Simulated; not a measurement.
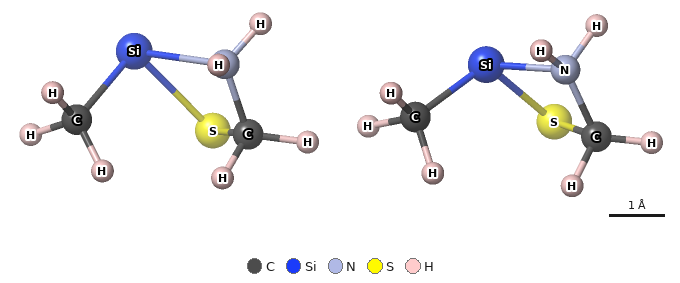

Two geometries of C2H7NSSi, drawn at one scale. One is the start of a relaxation, the other its converged end. The picture is a ball-and-stick view, seen at a tilt.

All numbers below come from RKS PBE0/def2-SVP. (no spin polarisation; force threshold 0.02 eV/Å; at most 50 steps)

> Which one is relaxed?

The left one is the relaxed one. The run prepares an end point of a later path (hydrogen shift) calculation, from a guessed geometry. The energy falls by 2.911 eV in 8 geometry steps. The largest force component goes from 7.6 to 0.012 eV/Å. The Si atom moves most after the best rigid fit: 0.48 Å. By element the largest moves are Si 0.48 Å, H 0.45 Å, S 0.18 Å, C 0.16 Å, N 0.10 Å. Near-neighbour distances that change, for instance: N–Si 1.692 → 2.086 Å, S–Si 2.108 → 2.301 Å, C–Si 1.775 → 1.928 Å, C–H 1.019 → 1.103 Å. Among the angles between lasting bonds that change: Si–N–H 92.2° → 120.0°, C–N–H 140.2° → 114.3°, C–Si–N 113.2° → 93.0°. The run took 27 s on 2 threads of Arm Neoverse V2 (shared host), peak memory 0.26 GiB.
